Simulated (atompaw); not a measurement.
## Pseudopotential generation for Ir

System: iridium (Ir, Z = 77), core [Kr] 4d10, reference valence 4f14 5s2 5p6 5d8 6s1 6p0, valence charge 31.
Method: PAW (atompaw) potential, PBE, scalar-relativistic, made with atompaw 4.2.0.5.

Input:
```
Ir 77
GGA-PBE scalarrelativistic loggrid 2001 logderivrange -9 5 351
6 6 5 4 0 0
6 0 1
6 1 0
5 2 8
0 0 0
c
c
c
c
v
v
c
c
c
v
v
c
c
v
v
3
1.90 1.70 1.60 1.20
n
n
y
1.2
n
y
-3.85
n
custom rrkj vanderbiltortho sinc
bessel
1.40
1.70
1.25
1.90
1.90
1.90
0.60
0.60
```

The lines that ask for output files, and the closing END, are left off the end of the input.

Launched with:
```bash
atompaw < Ir.input > Ir.log
```

Output:
```
 Completed calculations for Ir (AE)

 Exchange-correlation type: GGA, Perdew-Burke-Ernzerhof

 Radial integration grid is logarithmic
 r0 =   8.9017562E-05 h =   6.8543523E-03   n =      2001 rmax =   8.0000000E+01

 Scalar relativistic calculation

 AEatom converged in  37 iterations
   nz     =  77.00
   delta  =       2.785723450592E-15

 All Electron Orbital energies:
  n  l      occupancy      energy
  1  0      2.0000000E+00 -5.5959072E+03
  2  0      2.0000000E+00 -9.7873429E+02
  3  0      2.0000000E+00 -2.2877026E+02
  4  0      2.0000000E+00 -4.8652171E+01
  5  0      2.0000000E+00 -7.0138691E+00
  6  0      1.0000000E+00 -4.0790379E-01
  2  1      6.0000000E+00 -8.5012602E+02
  3  1      6.0000000E+00 -1.9117177E+02
  4  1      6.0000000E+00 -3.6323605E+01
  5  1      6.0000000E+00 -3.8442248E+00
  6  1      0.0000000E+00 -6.7097667E-02
  3  2      1.0000000E+01 -1.4982445E+02
  4  2      1.0000000E+01 -2.1192144E+01
  5  2      8.0000000E+00 -3.9813664E-01
  4  3      1.4000000E+01 -4.3763853E+00

 Total energy
   Total                    :   -35655.12424961201759

 ---
 Completed calculations for Ir (SC)

 Exchange-correlation type: GGA, Perdew-Burke-Ernzerhof

 Radial integration grid is logarithmic
 r0 =   8.9017562E-05 h =   6.8543523E-03   n =      2001 rmax =   8.0000000E+01

 Scalar relativistic calculation

 SCatom converged in   5 iterations
   nz     =  77.00
   delta  =       9.468510078241E-17

 Valence Electron Orbital energies:
  n  l      occupancy      energy
   5  0      2.0000000E+00 -7.0138691E+00
   6  0      1.0000000E+00 -4.0790379E-01
   5  1      6.0000000E+00 -3.8442247E+00
   6  1      0.0000000E+00 -6.7097667E-02
   5  2      8.0000000E+00 -3.9813664E-01
   4  3      1.4000000E+01 -4.3763853E+00

 Total energy
   Total                    :   -35655.12424958077463
   Valence                  :    -1576.21403173402541

 PAW parameters:
       lmax =            3
         rc =    1.9085792131045143
        irc =         1456
   rc_shape =    1.7103261009854669
    rc_vloc =    1.6080006452074498
    rc_core =    1.2057361663880477
   Vloc: truncated form - Vps(r)=A.sin(qr)/r for r<rc
   Projector type: RRKJ pseudization + Vanderbilt ortho.
   Sinc^2 compensation charge shape zeroed at   1.7103E+00

 Number of basis functions     8
 No.   n  nodes  l      Energy         Cp coeff         Occ
  1    5    4    0   -0.7013869E+01  0.1770314E+00  0.2000000E+01
  2    6    5    0   -0.4079038E+00 -0.3198890E+01  0.1000000E+01
  3    5    3    1   -0.3844225E+01 -0.5724253E+00  0.6000000E+01
  4    6    4    1   -0.6709767E-01 -0.6242401E+01  0.0000000E+00
  5    5    2    2   -0.3981366E+00 -0.4584520E+02  0.8000000E+01
  6  999    3    2    0.1200000E+01 -0.2500884E+00  0.0000000E+00
  7    4    0    3   -0.4376385E+01 -0.8580372E+01  0.1400000E+02
  8  999    1    3   -0.3850000E+01 -0.2453814E+02  0.0000000E+00

 Eigenvalues of overlap operator (in the basis of projectors):
    1       -1.15155162E-02
    2        1.92658960E-02
    3        6.04770964E-02
    4        1.24039802E+00
    5        1.64602281E+01
    6        5.09889011E+01
    7        1.03013134E+02
    8        4.57283358E+02

The overlap operator has at least one negative eigenvalue!
It might be not positive definite...
Program is stopping.
This probably means that your projectors are too similar
or that your PAW basis is incomplete.
Advice: try to change your input parameters (f.i. : reference energies).
```

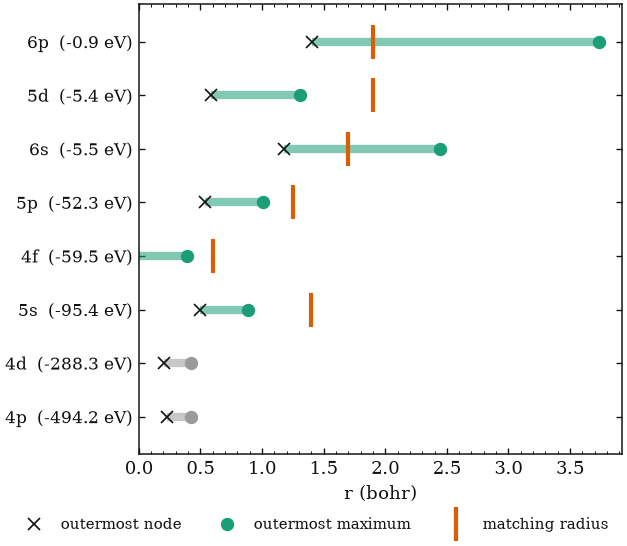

Outer shells of the all-electron reference atom: each bar runs from the outermost node (or the nucleus) to the outermost maximum of u(r); the tick is the radius chosen for the pseudo-wave. Shells without a tick have no pseudo-wave of their own. Levels, nodes and maxima are from ld1.x, scalar-relativistic.

- Radii against the shells: 5s: 1.40 bohr, outside the maximum; 4f: 0.60 bohr, outside the maximum; 5p: 1.25 bohr, outside the maximum; 6s: 1.70 bohr, between node and maximum; 5d: 1.90 bohr, outside the maximum; 6p: 1.90 bohr, between node and maximum.

Outcome:

- outcome: ended with an error
- hardware: 1 CPU thread, shared host
- wall time: 9.1 s

Diagnosis:

The generator stopped with the message “atompaw: The overlap operator has at least one negative eigenvalue!”. In words: the overlap operator built from these waves and projectors is not positive definite.
